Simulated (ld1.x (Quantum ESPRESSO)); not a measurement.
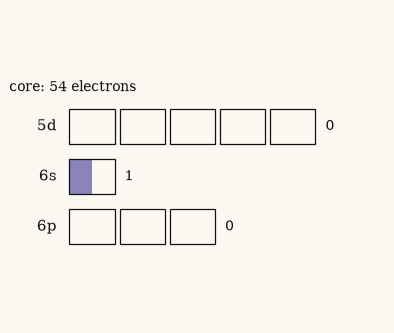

**Figure 1.** The valence shells of the reference configuration: a box for each of the 2l + 1 orbitals, shaded by the share of the shell that is filled, with the electron count at the right.

**Pseudopotential generation for Ba**

Barium (Ba, Z = 56), core [Xe], reference valence 5d0 6s1 6p0 (an ion of charge +1), valence charge 2. Level asked for: ultrasoft potential, LDA (PZ), fully relativistic, made with ld1.x (Quantum ESPRESSO) 7.5.

### The input
```
 &input
   title='Ba', zed=56., rel=2, dft='PZ', iswitch=3,
   config='[Xe] 5d0 6s1 6p0', rel_dist='average',
   nld=5, rlderiv=4.95, eminld=-3.0, emaxld=5.0, deld=0.02
 /
 &inputp
   pseudotype=3, tm=.true., lloc=-2, rcloc=3.05,
   nlcc=.true.,
   which_augfun='PSQ', rmatch_augfun_nc=.true.,
   file_pseudopw='Ba.UPF', file_wfcaegen='ae.wfc', file_wfcncgen='nc.wfc', file_beta='beta', file_chi='chi', file_wfcusgen='us.wfc'
 /
6
6S  1  0   1.00   0.00  3.10  3.55  0.0
6S  1  0   0.00   0.35  3.10  3.55  0.0
6P  2  1   0.00   0.00  3.50  4.55  0.0
6P  2  1   0.00   0.05  3.50  4.55  0.0
5D  3  2   0.00   0.00  3.00  3.80  0.0
5D  3  2   0.00   0.60  3.00  3.80  0.0
 &test
   configts(1)='5d0 6s1 6p0'
 /
```

Hardware: 1 CPU thread, shared host.

Run as:
```bash
ld1.x < Ba.in > Ba.out
```

### Output
```
     Program LD1 v.7.5
     --------------------------- All-electron run ----------------------------

     Ba
     dirac relativistic calculation

     atomic number is 56.00
     dft =PZ   lsd =0 sic =0 latt =0  beta=0.20 tr2=1.0E-14
     Exchange-correlation= PZ
                           (   1   1   0   0   0   0   0)
     mesh =1251 r(mesh) =  99.44933 a.u. xmin = -7.00 dx = 0.01250
     1 Ry =  13.60569312 eV, c = 137.03599908

     n l j   nl                  e(Ry)          e(Ha)          e(eV)
     Spin orbit split results
     1 0 0.5 1S 1( 2.00)     -2733.8748     -1366.9374    -37196.2610
     2 0 0.5 2S 1( 2.00)      -432.3889      -216.1944     -5882.9506
     2 1 0.5 2P 1( 2.00)      -407.5061      -203.7531     -5544.4031
     2 1 1.5 2P 1( 4.00)      -379.4852      -189.7426     -5163.1594
     3 0 0.5 3S 1( 2.00)       -91.5745       -45.7873     -1245.9346
     3 1 0.5 3P 1( 2.00)       -81.1120       -40.5560     -1103.5853
     3 1 1.5 3P 1( 4.00)       -75.6986       -37.8493     -1029.9314
     4 0 0.5 4S 1( 2.00)       -18.2850        -9.1425      -248.7801
     4 1 0.5 4P 1( 2.00)       -14.4814        -7.2407      -197.0288
     4 1 1.5 4P 1( 4.00)       -13.3437        -6.6718      -181.5502
     3 2 1.5 3D 1( 4.00)       -57.2758       -28.6379      -779.2766
     3 2 2.5 3D 1( 6.00)       -56.1205       -28.0602      -763.5579
     5 0 0.5 5S 1( 2.00)        -2.9029        -1.4515       -39.4963
     5 1 0.5 5P 1( 2.00)        -1.9083        -0.9542       -25.9640
     5 1 1.5 5P 1( 4.00)        -1.7515        -0.8757       -23.8301
     4 2 1.5 4D 1( 4.00)        -7.1220        -3.5610       -96.9003
     4 2 2.5 4D 1( 6.00)        -6.9289        -3.4644       -94.2721
     5 2 1.5 5D 1( 0.00)        -0.5403        -0.2702        -7.3514
     5 2 2.5 5D 1( 0.00)        -0.5289        -0.2644        -7.1959
     6 0 0.5 6S 1( 1.00)        -0.5749        -0.2875        -7.8223
     6 1 0.5 6P 1( 0.00)        -0.3891        -0.1945        -5.2936
     6 1 1.5 6P 1( 0.00)        -0.3709        -0.1854        -5.0457
     Averaged results
     1 0     1S 1( 2.00)     -2733.8748     -1366.9374    -37196.2610
     2 0     2S 1( 2.00)      -432.3889      -216.1944     -5882.9506
     2 1     2P 1( 6.00)      -388.8255      -194.4128     -5290.2406
     3 0     3S 1( 2.00)       -91.5745       -45.7873     -1245.9346
     3 1     3P 1( 6.00)       -77.5030       -38.7515     -1054.4827
     4 0     4S 1( 2.00)       -18.2850        -9.1425      -248.7801
     4 1     4P 1( 6.00)       -13.7229        -6.8615      -186.7097
     3 2     3D 1(10.00)       -56.5826       -28.2913      -769.8454
     5 0     5S 1( 2.00)        -2.9029        -1.4515       -39.4963
     5 1     5P 1( 6.00)        -1.8038        -0.9019       -24.5414
     4 2     4D 1(10.00)        -7.0061        -3.5031       -95.3234
     5 2     5D 1( 0.00)        -0.5335        -0.2667        -7.2581
     6 0     6S 1( 1.00)        -0.5749        -0.2875        -7.8223
     6 1     6P 1( 0.00)        -0.3769        -0.1885        -5.1283

     final scf error:  4.1E-15 reached in  26 iterations

     Etot =  -16265.729161 Ry,   -8132.864581 Ha, -221306.519392 eV

     Ekin =   17360.630220 Ry,    8680.315110 Ha,  236203.407194 eV
     Encl =  -39548.225761 Ry,  -19774.112880 Ha, -538081.023257 eV
     Eh   =    6305.323577 Ry,    3152.661788 Ha,   85788.297624 eV
     Exc  =    -383.457197 Ry,    -191.728599 Ha,   -5217.200953 eV

     normalization and overlap integrals

     s(1S/1S) =  1.000000  <r> =   0.0256  <r2> =    0.0009  r(max) =   0.0164
     s(2S/2S) =  1.000000  <r> =   0.1094  <r2> =    0.0142  r(max) =   0.0930
     s(2P/2P) =  1.000000  <r> =   0.0920  <r2> =    0.0104  r(max) =   0.0715
     s(2P/2P) =  1.000000  <r> =   0.0980  <r2> =    0.0117  r(max) =   0.0761
     s(3S/3S) =  1.000000  <r> =   0.2920  <r2> =    0.0976  r(max) =   0.2657
     s(3P/3P) =  1.000000  <r> =   0.2818  <r2> =    0.0923  r(max) =   0.2528
     s(3P/3P) =  1.000000  <r> =   0.2938  <r2> =    0.1001  r(max) =   0.2657
     s(4S/4S) =  1.000000  <r> =   0.6742  <r2> =    0.5134  r(max) =   0.6217
     s(4P/4P) =  1.000000  <r> =   0.6970  <r2> =    0.5532  r(max) =   0.6374
     s(4P/4P) =  1.000000  <r> =   0.7247  <r2> =    0.5977  r(max) =   0.6618
     s(3D/3D) =  1.000000  <r> =   0.2645  <r2> =    0.0827  r(max) =   0.2122
     s(3D/3D) =  1.000000  <r> =   0.2683  <r2> =    0.0849  r(max) =   0.2175
     s(5S/5S) =  1.000000  <r> =   1.6339  <r2> =    3.0032  r(max) =   1.4728
     s(5P/5P) =  1.000000  <r> =   1.8541  <r2> =    3.9004  r(max) =   1.6277
     s(5P/5P) =  1.000000  <r> =   1.9396  <r2> =    4.2699  r(max) =   1.6899
     s(4D/4D) =  1.000000  <r> =   0.7952  <r2> =    0.7352  r(max) =   0.6870
     s(4D/4D) =  1.000000  <r> =   0.8053  <r2> =    0.7539  r(max) =   0.6957
     s(5D/5D) =  1.000000  <r> =   3.0708  <r2> =   11.0887  r(max) =   2.3980
     s(5D/5D) =  1.000000  <r> =   3.1212  <r2> =   11.4517  r(max) =   2.4282
     s(6S/6S) =  1.000000  <r> =   4.2722  <r2> =   20.4277  r(max) =   3.8082
     s(6P/6P) =  1.000000  <r> =   5.1774  <r2> =   30.0184  r(max) =   4.6513
     s(6P/6P) =  1.000000  <r> =   5.3596  <r2> =   32.1438  r(max) =   4.8290

     ------------------------ End of All-electron run ------------------------

     --------------------- Generating US pseudopotential ---------------------

      Generating local potential from pseudized AE potential:
      Matching radius rcloc =   3.0500
      Enforcing V''(0)=0 (lloc=-2)

      Local pseudo, rcloc= 3.079 Estimated cut-off energy=     3.36 Ry

      Computing core charge for nlcc:

       r > 3.28 : true rho core
       r < 3.28 : rho core = a sin(br)/r    a=   0.45  b=   0.85

      Integrated core pseudo-charge :   2.09

     Fully relativistic calculation: |psi|^2

     Wfc 6S LC norm =  0.99997136 SC norm =  0.00002793 missing  0.00000071

     Wfc 6P LC norm =  0.99998011 SC norm =  0.00001974 missing  0.00000015

     Wfc 6P LC norm =  0.99998116 SC norm =  0.00001720 missing  0.00000164

     Wfc 5D LC norm =  0.99994838 SC norm =  0.00005159 missing  0.00000003

     Wfc 5D LC norm =  0.99995009 SC norm =  0.00004940 missing  0.00000052
      Wfc-us  6S rcutus= 3.577  Estimated cut-off energy=     9.53 Ry
      Wfc-us  6S rcutus= 3.577  Estimated cut-off energy=     4.76 Ry
      Wfc-us  6P rcutus= 4.594  Estimated cut-off energy=     3.54 Ry
      Wfc-us  6P rcutus= 4.594  Estimated cut-off energy=     3.50 Ry
      Wfc-us  6P rcutus= 4.594  Estimated cut-off energy=     4.38 Ry
      Wfc-us  6P rcutus= 4.594  Estimated cut-off energy=     4.22 Ry
      Wfc-us  5D rcutus= 3.761  Estimated cut-off energy=     8.22 Ry
      Wfc-us  5D rcutus= 3.761  Estimated cut-off energy=     8.21 Ry
      Wfc-us  5D rcutus= 3.761  Estimated cut-off energy=    15.31 Ry
      Wfc-us  5D rcutus= 3.761  Estimated cut-off energy=    15.25 Ry

     Q pseudized with Bessel functions
     Expected ecutrho=      52.2903 due to l1=  2   l2=  2

       Warning: n=1, l=0 expected 0 nodes, found 1
       Setting wfc to zero for this iteration
       (This warning will only be printed once per wavefunction)

       Zero norm: self consistency problem; state:  3 (l=  0, j=0.5)

     ------------------- End of pseudopotential generation -------------------

     --------------------------- All-electron run ----------------------------

     Ba
     dirac relativistic calculation

     atomic number is 56.00
     dft =PZ   lsd =0 sic =0 latt =0  beta=0.20 tr2=1.0E-14
     Exchange-correlation= PZ
                           (   1   1   0   0   0   0   0)
     mesh =1251 r(mesh) =  99.44933 a.u. xmin = -7.00 dx = 0.01250
     1 Ry =  13.60569312 eV, c = 137.03599908

     n l j   nl                  e(Ry)          e(Ha)          e(eV)
     Spin orbit split results
     1 0 0.5 1S 1( 2.00)     -2733.8748     -1366.9374    -37196.2610
     2 0 0.5 2S 1( 2.00)      -432.3889      -216.1944     -5882.9506
     2 1 0.5 2P 1( 2.00)      -407.5061      -203.7531     -5544.4031
     2 1 1.5 2P 1( 4.00)      -379.4852      -189.7426     -5163.1594
     3 0 0.5 3S 1( 2.00)       -91.5745       -45.7873     -1245.9346
     3 1 0.5 3P 1( 2.00)       -81.1120       -40.5560     -1103.5853
     3 1 1.5 3P 1( 4.00)       -75.6986       -37.8493     -1029.9314
     4 0 0.5 4S 1( 2.00)       -18.2850        -9.1425      -248.7801
     4 1 0.5 4P 1( 2.00)       -14.4814        -7.2407      -197.0288
     4 1 1.5 4P 1( 4.00)       -13.3437        -6.6718      -181.5502
     3 2 1.5 3D 1( 4.00)       -57.2758       -28.6379      -779.2766
     3 2 2.5 3D 1( 6.00)       -56.1205       -28.0602      -763.5579
     5 0 0.5 5S 1( 2.00)        -2.9029        -1.4515       -39.4963
     5 1 0.5 5P 1( 2.00)        -1.9083        -0.9542       -25.9640
     5 1 1.5 5P 1( 4.00)        -1.7515        -0.8757       -23.8301
     4 2 1.5 4D 1( 4.00)        -7.1220        -3.5610       -96.9003
     4 2 2.5 4D 1( 6.00)        -6.9289        -3.4644       -94.2721
     5 2 1.5 5D 1( 0.00)        -0.5403        -0.2702        -7.3514
     5 2 2.5 5D 1( 0.00)        -0.5289        -0.2644        -7.1959
     6 0 0.5 6S 1( 1.00)        -0.5749        -0.2875        -7.8223
     6 1 0.5 6P 1( 0.00)        -0.3891        -0.1945        -5.2936
     6 1 1.5 6P 1( 0.00)        -0.3709        -0.1854        -5.0457
     Averaged results
     1 0     1S 1( 2.00)     -2733.8748     -1366.9374    -37196.2610
     2 0     2S 1( 2.00)      -432.3889      -216.1944     -5882.9506
     2 1     2P 1( 6.00)      -388.8255      -194.4128     -5290.2406
     3 0     3S 1( 2.00)       -91.5745       -45.7873     -1245.9346
     3 1     3P 1( 6.00)       -77.5030       -38.7515     -1054.4827
     4 0     4S 1( 2.00)       -18.2850        -9.1425      -248.7801
     4 1     4P 1( 6.00)       -13.7229        -6.8615      -186.7097
     3 2     3D 1(10.00)       -56.5826       -28.2913      -769.8454
     5 0     5S 1( 2.00)        -2.9029        -1.4515       -39.4963
     5 1     5P 1( 6.00)        -1.8038        -0.9019       -24.5414
     4 2     4D 1(10.00)        -7.0061        -3.5031       -95.3234
     5 2     5D 1( 0.00)        -0.5335        -0.2667        -7.2581
     6 0     6S 1( 1.00)        -0.5749        -0.2875        -7.8223
     6 1     6P 1( 0.00)        -0.3769        -0.1885        -5.1283

     final scf error:  4.1E-15 reached in  26 iterations

     Etot =  -16265.729161 Ry,   -8132.864581 Ha, -221306.519392 eV

     Ekin =   17360.630220 Ry,    8680.315110 Ha,  236203.407194 eV
     Encl =  -39548.225761 Ry,  -19774.112880 Ha, -538081.023257 eV
     Eh   =    6305.323577 Ry,    3152.661788 Ha,   85788.297624 eV
     Exc  =    -383.457197 Ry,    -191.728599 Ha,   -5217.200953 eV

     normalization and overlap integrals

     s(1S/1S) =  1.000000  <r> =   0.0256  <r2> =    0.0009  r(max) =   0.0164
     s(2S/2S) =  1.000000  <r> =   0.1094  <r2> =    0.0142  r(max) =   0.0930
     s(2P/2P) =  1.000000  <r> =   0.0920  <r2> =    0.0104  r(max) =   0.0715
     s(2P/2P) =  1.000000  <r> =   0.0980  <r2> =    0.0117  r(max) =   0.0761
     s(3S/3S) =  1.000000  <r> =   0.2920  <r2> =    0.0976  r(max) =   0.2657
     s(3P/3P) =  1.000000  <r> =   0.2818  <r2> =    0.0923  r(max) =   0.2528
     s(3P/3P) =  1.000000  <r> =   0.2938  <r2> =    0.1001  r(max) =   0.2657
     s(4S/4S) =  1.000000  <r> =   0.6742  <r2> =    0.5134  r(max) =   0.6217
     s(4P/4P) =  1.000000  <r> =   0.6970  <r2> =    0.5532  r(max) =   0.6374
     s(4P/4P) =  1.000000  <r> =   0.7247  <r2> =    0.5977  r(max) =   0.6618
     s(3D/3D) =  1.000000  <r> =   0.2645  <r2> =    0.0827  r(max) =   0.2122
     s(3D/3D) =  1.000000  <r> =   0.2683  <r2> =    0.0849  r(max) =   0.2175
     s(5S/5S) =  1.000000  <r> =   1.6339  <r2> =    3.0032  r(max) =   1.4728
     s(5P/5P) =  1.000000  <r> =   1.8541  <r2> =    3.9004  r(max) =   1.6277
     s(5P/5P) =  1.000000  <r> =   1.9396  <r2> =    4.2699  r(max) =   1.6899
     s(4D/4D) =  1.000000  <r> =   0.7952  <r2> =    0.7352  r(max) =   0.6870
     s(4D/4D) =  1.000000  <r> =   0.8053  <r2> =    0.7539  r(max) =   0.6957
     s(5D/5D) =  1.000000  <r> =   3.0708  <r2> =   11.0887  r(max) =   2.3980
     s(5D/5D) =  1.000000  <r> =   3.1212  <r2> =   11.4517  r(max) =   2.4282
     s(6S/6S) =  1.000000  <r> =   4.2722  <r2> =   20.4277  r(max) =   3.8082
     s(6P/6P) =  1.000000  <r> =   5.1774  <r2> =   30.0184  r(max) =   4.6513
     s(6P/6P) =  1.000000  <r> =   5.3596  <r2> =   32.1438  r(max) =   4.8290

     ------------------------ End of All-electron run ------------------------

     Computing logarithmic derivative in   4.92054

 %%%%%%%%%%%%%%%%%%%%%%%%%%%%%%%%%%%%%%%%%%%%%%%%%%%%%%%%%%%%%%%%%%%%%%%%%%%%%%
     Error in routine chargeps (1):
     negative rho
 %%%%%%%%%%%%%%%%%%%%%%%%%%%%%%%%%%%%%%%%%%%%%%%%%%%%%%%%%%%%%%%%%%%%%%%%%%%%%%

     stopping ...
```

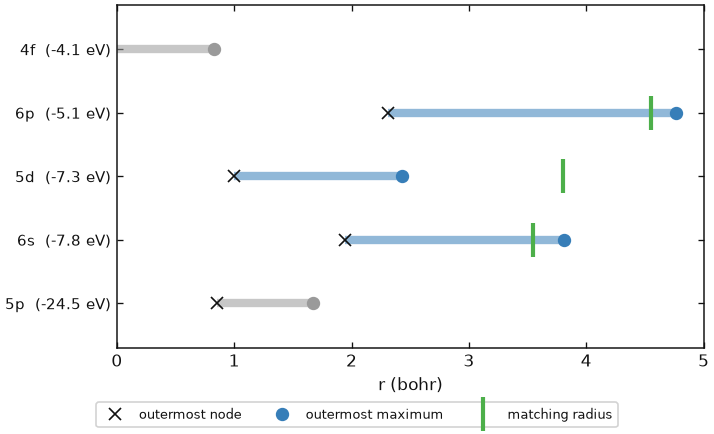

**Figure 2.** Outer shells of the all-electron reference atom: each bar runs from the outermost node (or the nucleus) to the outermost maximum of u(r); the tick is the radius chosen for the pseudo-wave. Shells without a tick have no pseudo-wave of their own. Levels, nodes and maxima are from ld1.x, scalar-relativistic.

- Radii against the shells: 6s: 3.55 bohr, between node and maximum; 5d: 3.80 bohr, outside the maximum; 6p: 4.55 bohr, between node and maximum.

### Outcome

- outcome: ended with an error
- wall time: 0.57 s

### What went wrong

The generator stopped with the message “chargeps: negative rho”. In words: the spherical valence density built from the smooth waves and the augmentation charge turned negative at some radius.
